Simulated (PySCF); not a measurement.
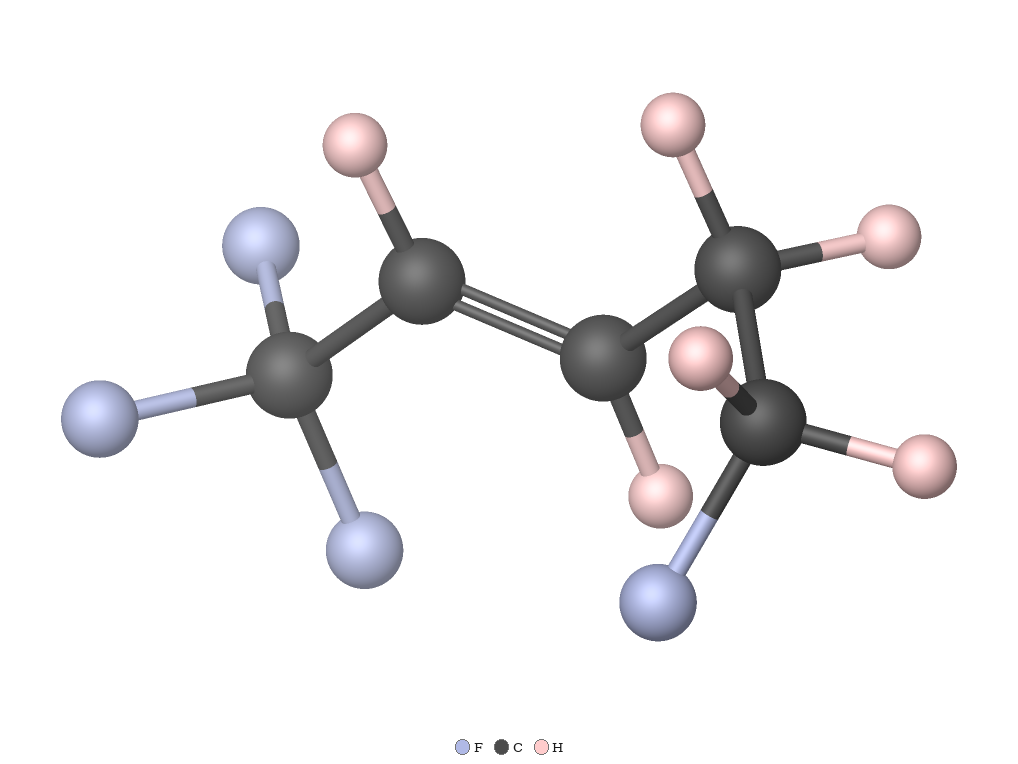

Ball-and-stick drawing of a structure. Multiple sticks mark multiple bonds (one Kekulé form).

Geometry: an image of a reaction path computed with GFN2-xTB, not a minimum.

> Which formula does it have?

C₅H₆F₄, 15 atoms: 5 carbon, 6 hydrogen and 4 fluorine.

> Name some functional groups or characteristic bonds that it holds.

Among them: alkene, C–F bond.

> Describe its rings.

It has no ring.

> Count the bonded pairs by element.

6 C–H, 4 C–F, 4 C–C.

> What is its SMILES?

FCC/C=C/C(F)(F)F

The PBE0/pcSseg-1 NMR shielding run behind this (15 atoms in its input) took 27 s on one thread of Intel Xeon Platinum 8488C, with a peak memory of 0.84 GiB. The host was shared with other jobs, which can slow a run.
